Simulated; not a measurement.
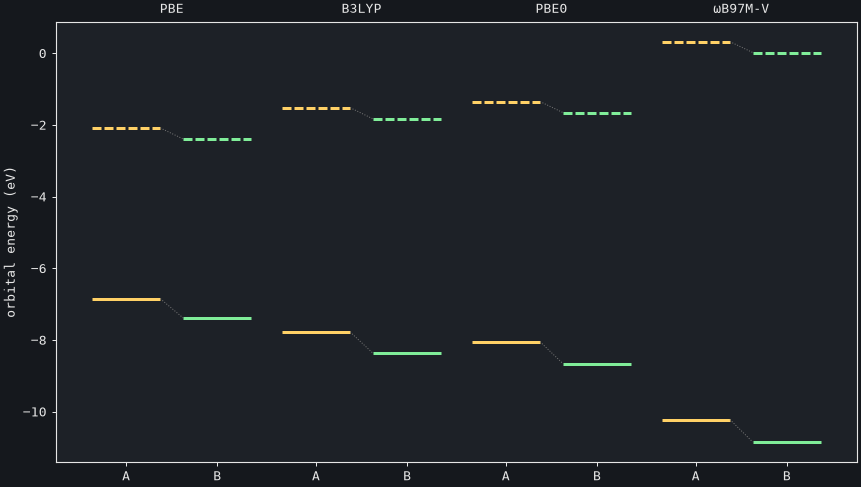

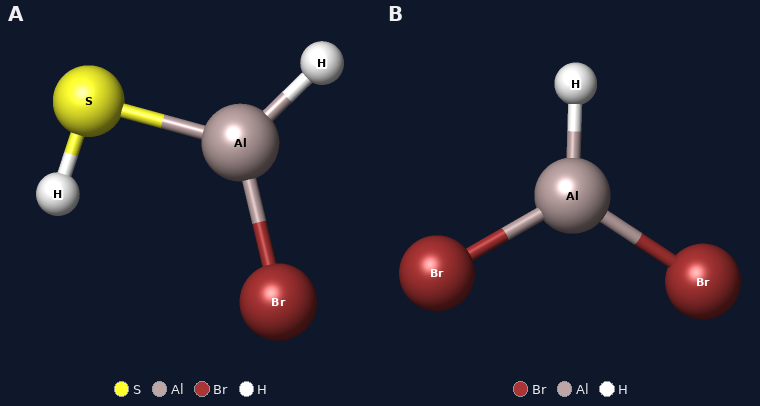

One change: A, AlH₂SBr (SMILES [SH][AlH][Br]), becomes B, AlHBr₂ (SMILES [Br][AlH][Br]). SH on Al is replaced by Br. HOMO (solid) and LUMO (dashed) computed in def2-TZVPP at PBE0-D4/def2-TZVP geometries, both minima by their frequencies, gas phase. Empty levels above zero depend strongly on the basis.

What does the change do to HOMO and LUMO?

PBE: the HOMO falls by 0.54 eV, the LUMO falls by 0.31 eV, and the separation goes from 4.76 to 4.99 eV. B3LYP: the HOMO falls by 0.59 eV, the LUMO falls by 0.31 eV, and the separation goes from 6.26 to 6.54 eV. PBE0: the HOMO falls by 0.61 eV, the LUMO falls by 0.31 eV, and the separation goes from 6.70 to 7.00 eV. ωB97M-V: the HOMO falls by 0.63 eV, the LUMO falls by 0.30 eV, and the separation goes from 10.54 to 10.87 eV.

Do the functionals agree on the effect?

They agree on the direction for both levels; the HOMO shift lies between −0.63 and −0.54 eV and the LUMO shift between −0.31 and −0.30 eV, while the separations themselves differ by up to 5.9 eV between functionals.
